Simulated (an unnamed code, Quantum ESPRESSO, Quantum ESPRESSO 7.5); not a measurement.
# Screening and band shifts of 1T-HgF2, 1 layer

Aim: how 1T-HgF2, 1 layer screens a field along its normal, and what the field does to its bands.

Method: plane-wave DFT, PBE, GBRV ultrasoft pseudopotentials (geometry and cross-check by the unnamed code with PAW datasets; geometry under PBE), in Quantum ESPRESSO 7.5.

### 1. The structure

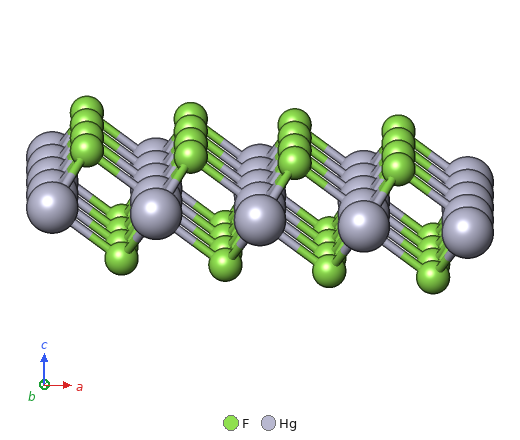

The cell as given, nearly edge on (fluorine green, mercury light grey). 4×4×1 cells are drawn. Some periodic images of atoms are drawn too.

The cell holds 3 atoms: 2 F and 1 Hg. Cell: a = 2.568 Å, b = 2.568 Å, c = 19.193 Å, α = 90.0°, β = 90.0°, γ = 120.0°. It derives from HgF2. Vacuum lies along c.

This sheet is a model structure: its symmetry is held, and its stability is not tested here.

### 2. Geometry from the unnamed code

A relaxation in the unnamed code fixes the structure of this slab for the runs on it.

File input.yaml:

```yaml
crystal:
  lattice:
    - [2.568164, 0.0, 0.0]
    - [-1.284082, 2.2240952651, 0.0]
    - [0.0, 0.0, 19.1925758578]
  atoms:
    - { symbol: F, position: [0.6666666667, 0.3333333333, 0.4428795834] }
    - { symbol: Hg, position: [0.0, 0.0, 0.5] }
    - { symbol: F, position: [0.3333333333, 0.6666666667, 0.5571204166] }
kpoints:
  mp_grid: { grid: [12, 12, 1] }
hamiltonian:
  xc: pbe
scf:
  occupations: { method: fermi_dirac, width: 0.05 }
  convergence: { dr2_threshold: 1.0e-08 }
efield:
  axis: 3
  dipole_correction: true
  ramp_position: 0.97
  ramp_width: 0.04
relax:
  f_tol: 0.01
  cell: { fix: [c, alpha, beta] }
output:
  write_potential: true
  write_density: true
  volumetric_format: npy
```

The run is started by

```
dft run input.yaml --threads 4 --pin off --max-ram 8192MiB --backend cpu --events-out ev --progress --plain --runs-dir out
```

Numbers of over 12 decimals in the logs are rounded to 6 here.

Log:

```text
Warning: relax.cell: scf.convergence.dr2_threshold = 1e-8 eV is looser than the 3e-10 eV advised for a relaxation that steers and ends on the stress (1e-10 eV for each atom of the cell: 3). What an SCF threshold leaves in a stress goes as its square root, and in the free energy as the threshold itself, and one threshold admits the most on a small cell: [figures from the program's tests cut] Set scf.convergence.dr2_threshold to 3e-10 eV or tighter. The threshold is an SCF's pass mark: one that does not reach it within its budget of iterations ends unconverged, or closes short of it on a stop that the run arms, and scf.convergence.dr2_threshold's page says what that costs each kind of run
Engine: dft, aarch64-unknown-linux-gnu
Pseudopotentials: kind: paw
Pseudopotential: F, paw, valence charge 7, recommended cutoff 420 eV (normal), F.paw
Pseudopotential: Hg, paw, valence charge 20, recommended cutoff 420 eV (normal), Hg.paw
Functional definition: PBE
  parameter kappa = 0.804
  parameter beta = 0.066725
  exchange = pbe_x(kappa = kappa, mu = beta*pi^2/3)
  correlation = pbe_c(beta = beta)
Crystal: 3 atoms, lattice volume = 109.625 Å³
Basis set: ecut = 420 eV, 2183 PW (Γ), exchange–correlation on 36×36×270 points (8 copies of the dense FFT grid, shifted against one another)
Bands: 21, of which v1, the nominal top of the filled ones, is band 17 counted from 1 (16 counted from 0)
Symmetry: 6 space group operations
k-points: 19 of 144 (time reversal used)
Non-local potential: F, projectors of the file, l = 0: 2, l = 1: 2, l = 2: 1
Non-local potential: Hg, projectors of the file, l = 0: 3, l = 1: 2, l = 2: 2, l = 3: 1
PAW form: soft (Blöchl's): semilocal exchange-correlation on the pseudo side does not see the compensation charge
PAW one-centre angular grid: F, 110 points (default); XC on 64 Gauss nodes
PAW one-centre angular grid: Hg, 590 points (default); XC on 64 Gauss nodes
Initial density: superposition of atomic densities (neutral atoms: chi_scale 0, normalization atom), corrected by the library's trained network
Initial wavefunctions: pseudopotential atomic-orbital guess
Functional: x = pbe(κ = 0.804, μ = 0.219515), c = pbe(β = 0.066725)
SCF iter   1: F=—  HF=-15413.643670 eV  |F-HF|=—  |Δ(HF+E_count)|=         —  Δρ=1.53e-2  dr2=1.34e-1  ethr=1.77e-3  p=0.000 e·Å  D=2.77e-4 V/Å  ΔV_dip=-0.01 eV  dr2_dipole=2.63e-8  V_vac-E_F(+/−)=4.95/4.96 eV  ⟨swp⟩=9.3  Hψ=2688  notcnv=0
efield: sawtooth ramp at fractional position 0.9700 (set: `efield.ramp_position`, or a place that a band, a saddle search or an elastic batch's reference lends), width 0.0400; the density the first Hamiltonian is built on has a dipole p = 0.000 e·Å; the dipole correction subtracts the counter field D = 2.77e-4 V/Å, which shifts the + side's vacuum level by -0.01 eV against the − side's; the planar-averaged density in the ramp window peaks in size at 2.9e-5 e/Å³
preconditioner: auto → none  [insulator: Δε(μ)=1.568 eV  Ē_g=18.602 eV  σ=0.050 eV  W_gap=1.00  n_scr=12 (ndim 8)  ℏωp=18.1 eV  f_vac=0.754  D(μ)=0.00/eV (n_scr^D=0)  ε∞_Penn≈1.9]
SCF iter   2: F=—  HF=-15413.609886 eV  |F-HF|=—  |Δ(HF+E_count)|=   3.38e-2  Δρ=5.37e-3  dr2=6.17e-3  ethr=3.95e-4  p=0.000 e·Å  D=1.29e-4 V/Å  ΔV_dip=-0.00 eV  dr2_dipole=1.24e-8  V_vac-E_F(+/−)=4.22/4.22 eV  ⟨swp⟩=4.2  Hψ=1182  notcnv=0
SCF iter   3: F=—  HF=-15413.612022 eV  |F-HF|=—  |Δ(HF+E_count)|=   2.14e-3  Δρ=2.32e-3  dr2=1.16e-3  ethr=1.82e-5  p=0.000 e·Å  D=2.03e-5 V/Å  ΔV_dip=-0.00 eV  dr2_dipole=4.63e-9  V_vac-E_F(+/−)=4.28/4.28 eV  ⟨swp⟩=3.2  Hψ=760  notcnv=0
SCF iter   4: F=—  HF=-15413.612611 eV  |F-HF|=—  |Δ(HF+E_count)|=   5.89e-4  Δρ=5.80e-4  dr2=2.67e-4  ethr=3.40e-6  p=0.000 e·Å  D=1.54e-4 V/Å  ΔV_dip=-0.00 eV  dr2_dipole=1.27e-7  V_vac-E_F(+/−)=4.28/4.28 eV  ⟨swp⟩=3.4  Hψ=995  notcnv=0
SCF iter   5: F=—  HF=-15413.612529 eV  |F-HF|=—  |Δ(HF+E_count)|=   8.24e-5  Δρ=1.04e-4  dr2=4.12e-6  ethr=7.86e-7  p=-0.000 e·Å  D=-7.08e-5 V/Å  ΔV_dip=0.00 eV  dr2_dipole=4.37e-8  V_vac-E_F(+/−)=4.27/4.27 eV  ⟨swp⟩=2.7  Hψ=825  notcnv=0
SCF iter   6: F=—  HF=-15413.612597 eV  |F-HF|=—  |Δ(HF+E_count)|=   6.80e-5  Δρ=4.63e-5  dr2=5.02e-6  ethr=1.21e-8  p=0.000 e·Å  D=3.29e-4 V/Å  ΔV_dip=-0.01 eV  dr2_dipole=6.54e-7  V_vac-E_F(+/−)=4.27/4.27 eV  ⟨swp⟩=3.1  Hψ=938  notcnv=0
SCF iter   7: F=—  HF=-15413.612596 eV  |F-HF|=—  |Δ(HF+E_count)|=   1.08e-6  Δρ=1.77e-5  dr2=6.23e-7  ethr=1.21e-8  p=-0.000 e·Å  D=-9.38e-5 V/Å  ΔV_dip=0.00 eV  dr2_dipole=7.08e-8  V_vac-E_F(+/−)=4.27/4.27 eV  ⟨swp⟩=2.8  Hψ=747  notcnv=0
SCF iter   8: F=—  HF=-15413.612596 eV  |F-HF|=—  |Δ(HF+E_count)|=   1.63e-7  Δρ=4.66e-6  dr2=1.46e-8  ethr=1.83e-9  p=0.000 e·Å  D=2.32e-6 V/Å  ΔV_dip=-0.00 eV  dr2_dipole=4.77e-10  V_vac-E_F(+/−)=4.27/4.27 eV  ⟨swp⟩=2.9  Hψ=654  notcnv=0
SCF iter   9: F=-15413.612596 eV  HF=-15413.612596 eV  |F-HF|=1.27e-10  |Δ(HF+E_count)|=   1.28e-9  Δρ=9.35e-7  dr2=5.17e-10  ethr=2.94e-11  p=0.000 e·Å  D=9.92e-6 V/Å  ΔV_dip=-0.00 eV  dr2_dipole=2.05e-11  V_vac-E_F(+/−)=4.27/4.27 eV  ⟨swp⟩=11.5  Hψ=3227  notcnv=0
SCF 1 converged in 9 iterations: F = -15413.612596 eV  dr2 = 5.17e-10
  greatest PAW one-centre occupation: 1.003 electrons in one spin orbital (limit 2), on the Hg atom at site 1 (counted from 0), in its partial waves of l = 1
relax step   1: F+E_penalty+E_count = -15413.61259556 eV  Δ(F+E_penalty+E_count) = +0.000e0 eV  max|allowed force component| = 2.048e1 eV/Å  Δτ_max = 0.0000 Å  P = +76.669 GPa  Ω = 109.625 Å³  fix = [c, alpha, beta]  reactions: c +65.631 GPa  (9 SCF iters, accepted)
Crystal: 3 atoms, lattice volume = 118.142 Å³
Basis set: ecut = 420 eV, 2363 PW (Γ), exchange–correlation on 36×36×270 points (8 copies of the dense FFT grid, shifted against one another)
Initial density: handed on by an earlier stage of this run
Initial wavefunctions: those handed on with the density
iter 1 solved again at ethr=1.86e-3 eV; its pass at ethr=3.10e-3 eV (dr2=6.34e-1 eV) is discarded
SCF iter   1: F=—  HF=-15422.523368 eV  |F-HF|=—  |Δ(HF+E_count)|=         —  Δρ=2.71e-2  dr2=6.33e-1  ethr=1.86e-3  p=0.000 e·Å  D=9.72e-6 V/Å  ΔV_dip=-0.00 eV  dr2_dipole=2.81e-11  V_vac-E_F(+/−)=5.40/5.40 eV  ⟨swp⟩=1.0  Hψ=2730  notcnv=0
[...]
relax step  21: F+E_penalty+E_count = -15428.65811831 eV  Δ(F+E_penalty+E_count) = +8.640e-4 eV  max|allowed force component| = 6.037e-4 eV/Å  Δτ_max = 0.0125 Å  P = +0.006 GPa  Ω = 226.075 Å³  energy of the carried Pulay correction = -4.264e-3 eV  fix = [c, alpha, beta]  reactions: c +0.006 GPa  (6 SCF iters, accepted)
iter 1 solved again at ethr=9.38e-7 eV; its pass at ethr=3.10e-3 eV (dr2=3.19e-4 eV) is discarded
SCF iter   1: F=—  HF=-15428.660143 eV  |F-HF|=—  |Δ(HF+E_count)|=         —  Δρ=1.81e-4  dr2=6.44e-6  ethr=9.38e-7  p=0.000 e·Å  D=3.86e-6 V/Å  ΔV_dip=-0.00 eV  dr2_dipole=4.91e-11  V_vac-E_F(+/−)=7.18/7.18 eV  ⟨swp⟩=3.6  Hψ=3077  notcnv=0
efield: sawtooth ramp at fractional position 0.9700 (set: `efield.ramp_position`, or a place that a band, a saddle search or an elastic batch's reference lends), width 0.0400; the density the first Hamiltonian is built on has a dipole p = 0.000 e·Å; the dipole correction subtracts the counter field D = 3.86e-6 V/Å, which shifts the + side's vacuum level by -0.00 eV against the − side's; the planar-averaged density in the ramp window peaks in size at 4.3e-6 e/Å³
preconditioner: auto → Resta (q_TF=auto, 1.990 Å⁻¹)  ε∞=1.9  [insulator: Δε(μ)=1.849 eV  Ē_g=13.167 eV  σ=0.050 eV  W_gap=1.00  n_scr=18 (ndim 8)  ℏωp=12.6 eV  f_vac=0.774  D(μ)=0.00/eV (n_scr^D=0)  ε∞_Penn≈1.9  vacuum switching on, ρ_ref=1.3e-2 e/Å³]
SCF iter   2: F=—  HF=-15428.661751 eV  |F-HF|=—  |Δ(HF+E_count)|=   1.61e-3  Δρ=8.49e-5  dr2=2.46e-6  ethr=1.89e-8  p=0.000 e·Å  D=6.26e-6 V/Å  ΔV_dip=-0.00 eV  dr2_dipole=4.87e-11  V_vac-E_F(+/−)=7.18/7.18 eV  ⟨swp⟩=2.0  Hψ=718  notcnv=0
SCF iter   3: F=—  HF=-15428.662321 eV  |F-HF|=—  |Δ(HF+E_count)|=   5.70e-4  Δρ=4.28e-5  dr2=4.04e-7  ethr=7.24e-9  p=0.000 e·Å  D=3.68e-6 V/Å  ΔV_dip=-0.00 eV  dr2_dipole=5.06e-11  V_vac-E_F(+/−)=7.18/7.18 eV  ⟨swp⟩=2.3  Hψ=597  notcnv=0
SCF iter   4: F=—  HF=-15428.662604 eV  |F-HF|=—  |Δ(HF+E_count)|=   2.83e-4  Δρ=2.77e-6  dr2=6.61e-9  ethr=2.94e-11  p=0.000 e·Å  D=6.28e-6 V/Å  ΔV_dip=-0.00 eV  dr2_dipole=6.21e-11  V_vac-E_F(+/−)=7.18/7.18 eV  ⟨swp⟩=11.8  Hψ=3273  notcnv=0
SCF iter   5: F=—  HF=-15428.662607 eV  |F-HF|=—  |Δ(HF+E_count)|=   2.76e-6  Δρ=2.44e-6  dr2=1.13e-8  ethr=1.94e-11  p=0.000 e·Å  D=1.50e-6 V/Å  ΔV_dip=-0.00 eV  dr2_dipole=3.74e-10  V_vac-E_F(+/−)=7.18/7.18 eV  ⟨swp⟩=2.2  Hψ=650  notcnv=0
iter 6 met the thresholds in force, and the SCF goes on: an eigenvalue changes by 9.33 meV, over its tolerance of 3.16 meV (output.eigenvalues, Limitations)
SCF iter   6: F=-15428.662607 eV  HF=-15428.662607 eV  |F-HF|=7.80e-8  |Δ(HF+E_count)|=   1.53e-7  Δρ=2.98e-7  dr2=1.56e-10  ethr=1.94e-11  p=0.000 e·Å  D=5.24e-6 V/Å  ΔV_dip=-0.00 eV  dr2_dipole=3.67e-12  V_vac-E_F(+/−)=7.18/7.18 eV  ⟨swp⟩=7.9  Hψ=2569  notcnv=0
iter 7 met the thresholds in force, and the SCF goes on: an eigenvalue changes by 5.12 meV, over its tolerance of 3.16 meV (output.eigenvalues, Limitations)
SCF iter   7: F=-15428.662607 eV  HF=-15428.662607 eV  |F-HF|=2.20e-8  |Δ(HF+E_count)|=   5.62e-8  Δρ=6.87e-8  dr2=6.64e-12  ethr=1.00e-12  p=0.000 e·Å  D=4.92e-6 V/Å  ΔV_dip=-0.00 eV  dr2_dipole=3.43e-15  V_vac-E_F(+/−)=7.18/7.18 eV  ⟨swp⟩=6.6  Hψ=2156  notcnv=0
Mixer restart at iter 7: flushing history
SCF iter   8: F=-15428.662607 eV  HF=-15428.662607 eV  |F-HF|=0.00e0  |Δ(HF+E_count)|=   2.20e-8  Δρ=4.00e-8  dr2=3.32e-12  ethr=1.00e-12  p=0.000 e·Å  D=4.85e-6 V/Å  ΔV_dip=-0.00 eV  dr2_dipole=1.30e-13  V_vac-E_F(+/−)=7.18/7.18 eV  ⟨swp⟩=5.8  Hψ=1970  notcnv=0
SCF 22 converged in 8 iterations: F = -15428.662607 eV  dr2 = 3.32e-12
relax step  22: F+E_penalty+E_count = -15428.66260742 eV  Δ(F+E_penalty+E_count) = -4.489e-3 eV  max|allowed force component| = 1.702e-4 eV/Å  Δτ_max = 0.0000 Å  P = +0.015 GPa  Ω = 226.075 Å³  fix = [c, alpha, beta]  reactions: c -0.001 GPa  stress off target by 2.25e-2 GPa on what of the cell is left free  SCF on the basis re-selected at this cell (its energy is not comparable with the rows above)  (8 SCF iters)
basis re-selected at this cell: Δ(F+E_penalty+E_count) = -4.489e-3 eV, ΔP = +0.009 GPa vs the last step (what re-selecting the basis moved, of the pressure what is left beyond the Pulay correction that the steps carried, after the strain that the cell walked since its last selection, with what the two solves' SCF thresholds leave and, on support functions, any second-order correction that the steps lacked; it is no m [...]
WARN: The output density's exchange-correlation potential varies sharply where the density is thin. Do not read a vacuum level from v_tot or v_xc, or from such a field of the output density. On a cell that repeats whose density bears no net charge and no dipole along the vacuum's axis use v_es (v_loc + v_h of the components); under efield.dipole_correction with no amplitude use v_es + v_field, which holds any externa [...]
SCF converged after 8 iterations
an eigenvalue changed by more than its tolerance at an iteration that met the thresholds in force, so the SCF went on 2 times, its first undamped step at iteration 7: the last check found none over its tolerance
Free energy (F): -15428.662607 eV
Harris-Foulkes:  -15428.662607 eV  (|F-HF|=0.00e0)
Internal energy: -15428.662607 eV  (E = F + TS)
E sigma→0 (E₀):  -15428.662607 eV
Fermi energy:    -4.307229 eV
Dipole field:    D = 0.000005 V/Å  (p = 0.000007 e·Å, saw-weighted, corrected)
Work function:   Φ+ = 7.1814 eV   Φ− = 7.1815 eV
Levels:          The Fermi level and band energies are counted from a zero that moves with the ramp; work functions are not
--- Per-component energies (eV) ---
  E_band       = -906.275027
  E_kinetic    = 1010.903541
  E_local      = -24795.146670  (includes V_loc(G=0)·N_el)
  E_nonlocal   = 223.963647
  E_hartree    = 11843.731716
  E_xc         = -376.359698
  E_vxc        = -461.923340  (∫ρ·V_xc dr)
  E_paw        = -10345.247004  (= ΣΔE_a)
  E_vpaw       = -571.540890  (= ΣTr[D̂ρ^β])
  E_aug_tail   = 0.005292  (compensation charges beyond the density's cutoff)
  E_efield     = 0.000000  (sawtooth field / dipole correction)
  E_vefield    = -0.000035  (∫n·V_field dr)
  E_ewald      = 7009.486568
  E_smearing   = -0.000000  (= −TS)
  E_closure    = 0.000000  (closes the sum)
  Σ components = -15428.662607   (vs F -15428.662607, Δ=0.00e0)
--- Forces (eV/Å), atoms counted from 1 ---
  atom   1  F     -0.00000000     0.00000000     0.00016482
  atom   2  Hg     0.00000000    -0.00000000     0.00000597
  atom   3  F      0.00000000    -0.00000000    -0.00016998
  max |Σ_I F_I| component: 8.08e-7 eV/Å
--- Stress (GPa, compression-positive) ---
        0.022475       0.000000       0.000000
        0.000000       0.022475      -0.000000
        0.000000      -0.000000      -0.000899
  P = ⅓ Tr σ = 0.0147 GPa (0.147 kbar)
--- Band table (eV; the first three rows and the last of 19) ---
  k-point 0: bands = [... 13 lower, -7.1602, -6.7901, -5.2860, -5.2860, -3.4370, 1.1516, 2.6575, 3.2843]
  k-point 1: bands = [... 13 lower, -6.9431, -6.7573, -5.3883, -5.3127, -3.2690, 1.2815, 2.7508, 3.3933]
  k-point 2: bands = [... 13 lower, -6.8668, -6.6844, -5.6492, -5.3745, -2.8102, 1.6423, 3.0253, 3.7147]
  k-point 18: bands = [... 13 lower, -7.2304, -7.2304, -5.9020, -5.9020, -0.4447, 4.3778, 4.6795, 4.6795]
--- Relaxed structure (18 steps of the walk, 18 accepted, 4 SCFs on fresh bases) ---
  F+E_penalty+E_count = -15428.66260742 eV   max|allowed force component| = 1.702e-4 eV/Å   (the final SCF, on the basis selected at the relaxed cell)
  cell:  # Å, volume = 226.0753 Å³
    - [3.688032, 0, 0]
    - [-1.844016, 3.193929, 0]
    - [0, 0, 19.1925758578]
  atoms:
    - { symbol: F, position: [0.666667, 0.333333, 0.447919] }
    - { symbol: Hg, position: [0, 0, 0.500000] }
    - { symbol: F, position: [0.333333, 0.666667, 0.552081] }
```

Run time: 36 s. Hardware: 4 threads of Arm Neoverse V1, shared host; peak memory 0.51 GiB; 2.3 min of CPU time.

The steps of the relaxation:

```
step  energy less that of the first step (eV)  largest force component (eV/Å)  pressure (GPa)  volume (Å³)
   1                                   0.0000                         20.4821           76.67       109.62
   2                                  -8.6540                          9.2328           35.85       118.14
   3                                 -12.0370                          3.7121           15.48       129.41
   4                                 -13.1391                          1.4082            5.61       141.43
   5                                 -13.3721                          0.3942            0.20       151.18
   6                                 -13.3890                          0.0896           -0.34       150.36
   7                                 -13.3899                          0.0081           -0.58       150.33
   8                                 -13.3900                          0.0001           -0.53       150.22
  9*                                 -13.9116                          0.0218            3.60       150.22
  10                                 -14.2623                          0.0148            2.55       163.33
  11                                 -14.4864                          0.1594            1.09       176.76
  12                                 -14.5738                          0.1195           -0.22       190.59
  13                                 -14.5738                          0.0001           -0.21       192.79
 14*                                 -14.8366                          0.0115            1.39       192.79
  15                                 -14.9574                          0.1841            0.35       207.60
  16                                 -14.9816                          0.0431           -0.21       222.61
  17                                 -14.9866                          0.0120           -0.02       220.56
  18                                 -14.9862                          0.0017           -0.01       220.81
 19*                                 -15.0442                          0.0059            0.23       220.81
  20                                 -15.0464                          0.0018            0.08       224.11
  21                                 -15.0455                          0.0006            0.01       226.08
 22*                                 -15.0500                          0.0002            0.01       226.08
```

Relaxation steps marked * repeat the geometry before them on a plane-wave basis chosen anew for their cell, so energy and pressure can jump there.

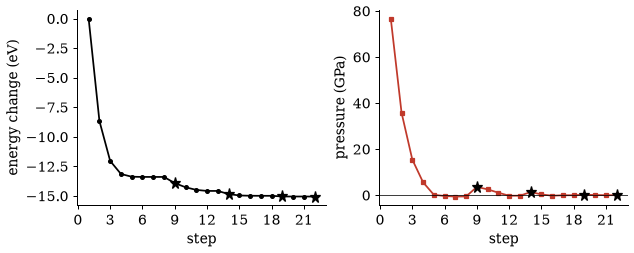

Energy and pressure along the relaxation. Stars mark steps on a basis chosen anew.

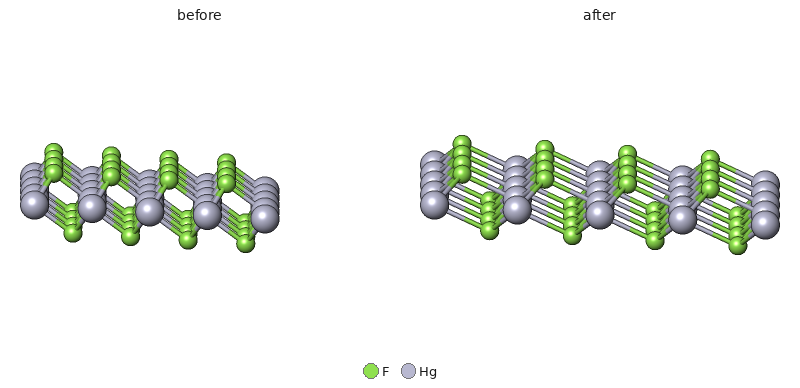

Before and after, at one scale.

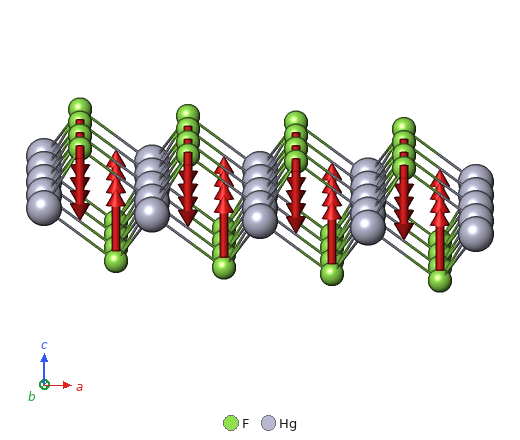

Displacements in the relaxation, exaggerated, measured against the changing cell; the longest in the cell stands for 0.10 Å. 4×4×1 cells are drawn. Some periodic images of atoms are drawn too.

```
cell as run  before  after   change
      a (Å)   2.568  3.688  +43.6 %
      b (Å)   2.568  3.688  +43.6 %
```

The atoms that moved most (Å, along periodic axes as changes of fractional coordinates times the final cell, across vacuum about the mean position):

```
atom     dx     dy      dz  length
  F1  0.000  0.000   0.097   0.097
  F3  0.000  0.000  -0.097   0.097
```

The relaxed structure:

```xyz
3
Lattice="3.6880 0.0000 0.0000 -1.8440 3.1939 0.0000 0.0000 0.0000 19.1926" Properties=species:S:1:pos:R:3
F     1.8440    1.0646    8.5967
Hg    0.0000    0.0000    9.5963
F     0.0000    2.1293   10.5959
```

Numbers from this step:

```
free energy                                                      : -15428.6626 eV
Fermi energy                                                     : -4.307 eV
gap by band count                                                : 1.849 eV
symmetry operations                                              : 6
dipole along the normal                                          : 6.63e-6 e·Å
vacuum level at the upper face over a Fermi level inside the gap : 7.181 eV
vacuum level at the lower face over a Fermi level inside the gap : 7.182 eV
```

[end of part 1 of 5]

[Logs are printed without paths, hosts, clocks, repeated set-up lines and the standing remarks that a program may print on its own settings, such as how far it seeks lower states.]

[Hosts, paths, dates, database ids (printed as entryN), source tags and the programs' standing remarks are cut or masked in the printed files.]

[Maps of the electrostatic potential energy from the unnamed code leave out the sawtooth potential of an applied field or a dipole correction, so their vacuum need not be flat; planar profiles and work functions include it.]
